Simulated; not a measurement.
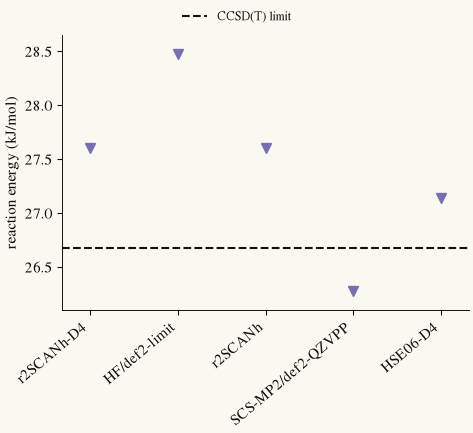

Electronic reaction energy of BHSF₂ (FB(F)S) + BH₃S₂ (SBS) → BH₂S₂F (FB(S)S) + BH₂SF (FBS) (SMILES in brackets) at several levels (functionals in def2-TZVPP unless a basis is named), isolated molecules at PBE0-D4 triple-zeta geometries, minima by their frequencies, no zero-point or thermal terms. The line is frozen-core CCSD(T) at the basis limit (MP2 extrapolated from triple and quadruple zeta, plus CCSD(T) less MP2 in a smaller set). No dispersion term is added to r2SCANh. The distance of SCS-MP2/def2-QZVPP to the limit includes basis error.

Q: What range do the values span, the line included?

A: From 26.3 kJ/mol (SCS-MP2/def2-QZVPP) to 28.5 kJ/mol (HF/def2-limit).

Q: Which level comes closest to the line (CCSD(T) limit), and which misses most?

A: Closest SCS-MP2/def2-QZVPP (26.3 kJ/mol), against 26.7 kJ/mol; farthest HF/def2-limit (28.5 kJ/mol).
